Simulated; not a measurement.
# Bands of PtS₂ along high-symmetry lines

A single layer of PtS₂ with a hexagonal cell, 2.5 Å from its lowest to its highest nuclei; a = 3.541 Å in the plane. These bands were computed with PBE (a plane-wave cutoff of 420 eV and 6 × 6 × 1 k-points). Dots are the computed points. Zero is the top of the valence band.

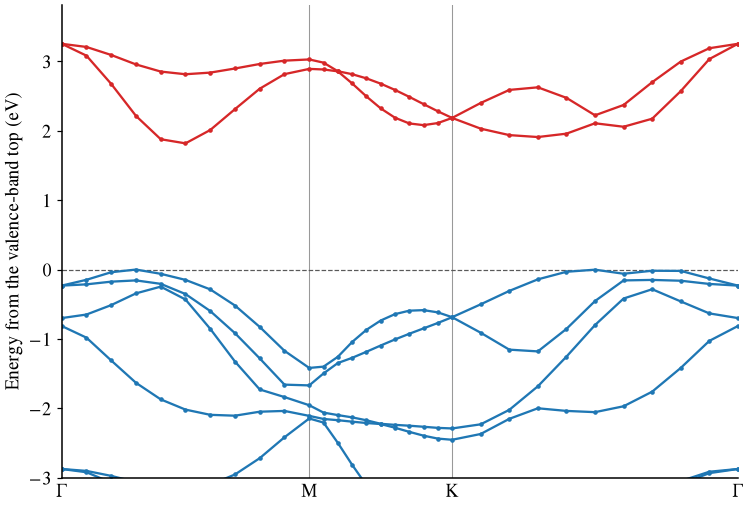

**Where on the path does the valence band peak?** Between Γ and M (about 30 % of the way from Γ). Another maximum, between K and Γ (about 50 % of the way from K), lies only 2 meV lower.

**Where does the lowest empty state lie?** Between Γ and M (about 50 % of the way from Γ).

**Is the gap on this path direct, and how large is it?** Indirect, 1.82 eV; the smallest vertical gap is 1.94 eV.

PBE as a rule gives too small a gap, so the measured one is probably larger. Spin–orbit coupling is left out.

Cost of the run (SCF and bands, PBE, PtS2, 3 atoms, k-mesh 6×6×1, cutoff 420 eV): 2 s of wall time on 4 threads of AMD EPYC 7R43 (Zen 3), shared host.
